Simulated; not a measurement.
Si$_{5}$H$_{13}$F: several calculations on one system

Part 1: Relaxation

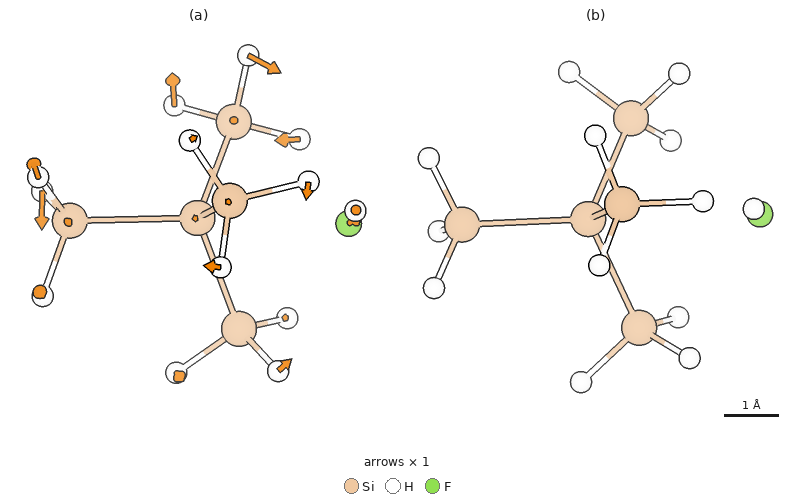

The structure of Si5H13F before (left) and after (right) a relaxation, at one scale. The orange arrows give the displacements, at their true length.

The picture is a ball-and-stick view, seen face on.

The run was meant to prepare an end point of a later path (reaction) calculation, from a guessed geometry; whether the relaxed structure still is that end point isn't judged here.

Method: RKS B3LYP-D4/6-31G*. (no spin polarisation; force threshold 0.03 eV/Å; at most 50 steps)

Question: Describe what moved and what it gained.

Answer: An H atom moves most after the best rigid fit: 0.93 Å. By element the largest moves are H 0.93 Å, F 0.40 Å, Si 0.19 Å. Among the contacts that change: Si–Si 2.257 → 2.345 Å, Si–Si 2.368 → 2.346 Å, F–H 0.935 → 0.941 Å, H–Si 1.508 → 1.503 Å. Among the angles between lasting bonds that change: Si–Si–Si 112.0° → 107.5°, Si–Si–Si 106.1° → 109.0°, Si–Si–Si 107.3° → 110.1°. Among other motions, groups turn about Si–Si by about 30°, Si–Si by about 30°. After 12 accepted moves (15 points after the start) the energy has fallen by 21.5 kJ/mol. Largest force component: 1.2 eV/Å at the start, 0.0065 eV/Å at the end. The line search rejected the trial steps at points 2, 10, 14 of the run, counted from 0. The forces were under the threshold at step 8 (counted from 0), but the run went on from there.

Part 2: Relaxation

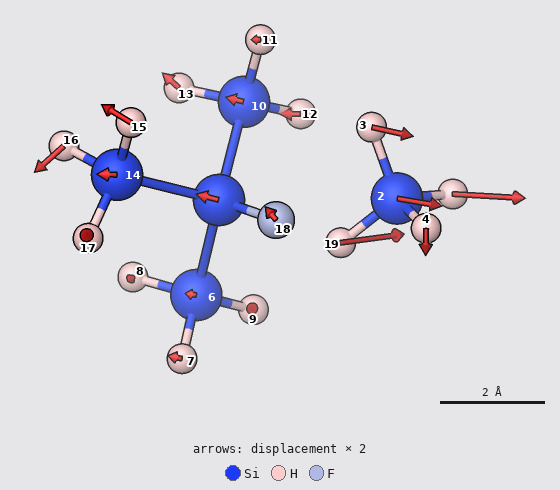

This is a relaxation of Si$_{5}$H$_{13}$F. The starting structure is drawn; red arrows show the displacements, 2 times their true length. The two geometries are superimposed by the best rigid fit.

A ball-and-stick model, seen at a tilt.

The run was meant to prepare an end point of a later path (reaction) calculation, from a guessed geometry; whether the relaxed structure still is that end point isn't judged here.

All numbers below come from RKS B3LYP-D4/6-31G* in the program.

The input:
```yaml
crystal:
  periodic: [false, false, false]
  atoms:
    - { symbol: Si, position_ang: [0.027197, -0.637057, -0.157915] }
    - { symbol: Si, position_ang: [0.338945, 0.430065, 3.095543] }
    - { symbol: H, position_ang: [-1.084108, 0.534624, 2.686403] }
    - { symbol: H, position_ang: [0.511079, -0.723377, 4.016417] }
    - { symbol: H, position_ang: [0.702133, 1.687221, 3.812628] }
    - { symbol: Si, position_ang: [2.180734, -0.144022, -0.969764] }
    - { symbol: H, position_ang: [3.04129, -1.360719, -0.976196] }
    - { symbol: H, position_ang: [2.003051, 0.316831, -2.377586] }
    - { symbol: H, position_ang: [2.868024, 0.931852, -0.202753] }
    - { symbol: Si, position_ang: [-1.26658, 1.33135, -0.119791] }
    - { symbol: H, position_ang: [-2.638321, 1.106218, 0.412555] }
    - { symbol: H, position_ang: [-0.62072, 2.438625, 0.635609] }
    - { symbol: H, position_ang: [-1.375612, 1.746445, -1.549058] }
    - { symbol: Si, position_ang: [-1.014103, -2.109374, -1.681319] }
    - { symbol: H, position_ang: [-2.291779, -2.634388, -1.11954] }
    - { symbol: H, position_ang: [-1.317768, -1.379376, -2.946651] }
    - { symbol: H, position_ang: [-0.128614, -3.263562, -2.005111] }
    - { symbol: F, position_ang: [0.114869, -1.452957, 1.235451] }
    - { symbol: H, position_ang: [1.205384, 0.259102, 1.925577] }
basis:
  gaussian: { orbitals: "6-31G*" }
hamiltonian:
  xc: b3lyp
  dispersion: d4
relax:
  f_tol: 0.03
  max_steps: 50
```

Run as
```bash
dft run input.yaml --threads 4 --pin off --max-ram 5120MiB --backend cpu --events-out ev --progress --plain --runs-dir out
```

Question: Atoms of which element are displaced furthest, and by how much?

Answer: Hydrogen: up to 0.82 Å, against 0.45 Å for silicon.

Question: What happened in the run?

Answer: The largest move after the best rigid fit is that of H19, 0.82 Å. Largest moves by element: H 0.82 Å, Si 0.45 Å, F 0.19 Å. Among the contacts that change: Si1–Si2 3.438 → 4.116 Å, Si1–F18 1.617 → 1.644 Å, Si2–H19 1.466 → 1.485 Å. Bond angles that change, for instance: Si10–Si1–F18 115.9° → 110.0°, Si10–Si1–Si14 106.8° → 109.5°, Si14–Si1–F18 105.4° → 107.9°. After 12 accepted moves (13 points after the start) the energy has fallen by 0.325 eV. Largest force component: 1.2 eV/Å at the start, 0.012 eV/Å at the end. The line search rejected the trial step at point 6 of the run, counted from 0. The forces were under the threshold at step 7 (counted from 0), but the run went on from there.

Part 3: Path

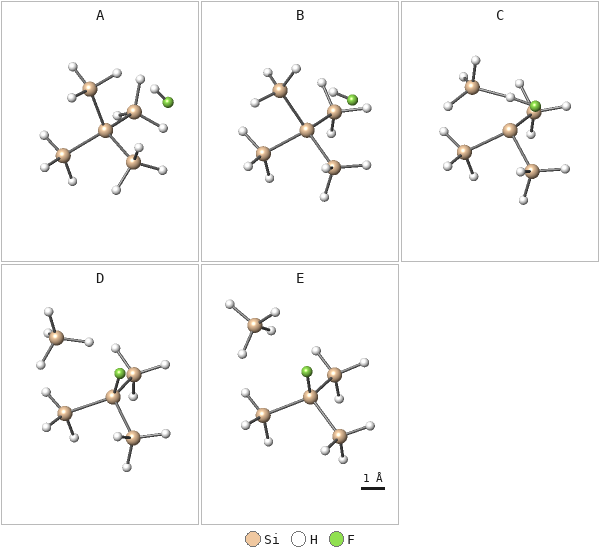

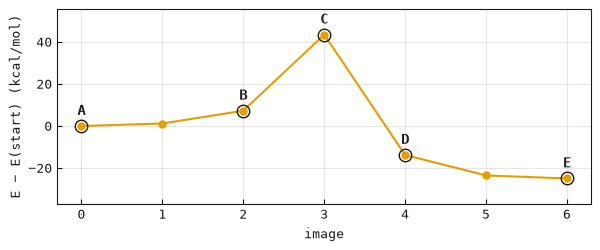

A nudged-elastic-band calculation for Si5H13F. Images are numbered from 0 (start) to 6 (end). Frames A to E are images 0, 2, 3, 4, 6. Style: ball-and-stick. Shown from a free direction.

Method: RKS B3LYP-D4/6-31G*. Run with 5 movable images; climbing image; force threshold 0.05 eV/Å; iteration limit 60; starting path through a guess of the saddle point.

**What happens along the path, and what is the barrier?**

Breaking: F–H (0.94 → 2.96 Å), Si–Si (2.35 → 4.12 Å). Forming: F–Si (3.19 → 1.64 Å), H–Si (2.89 → 1.49 Å). The highest point, image 3, lies 43.5 kcal/mol above the start and 68.4 kcal/mol above the end; the end is at −24.9 kcal/mol relative to the start. The band converged in 22 iterations. The largest component of the band force went from 4.1 to 0.048 eV/Å. The climbing image converged on the top of the path. Its vibrational analysis gives 2 imaginary modes over 30i cm⁻¹, so it isn't confirmed as a transition state.

Cost: 4.4 min on 4 threads of Intel(R) Xeon(R) 6975P-C (Granite Rapids), on a shared host, peak memory 0.47 GiB.
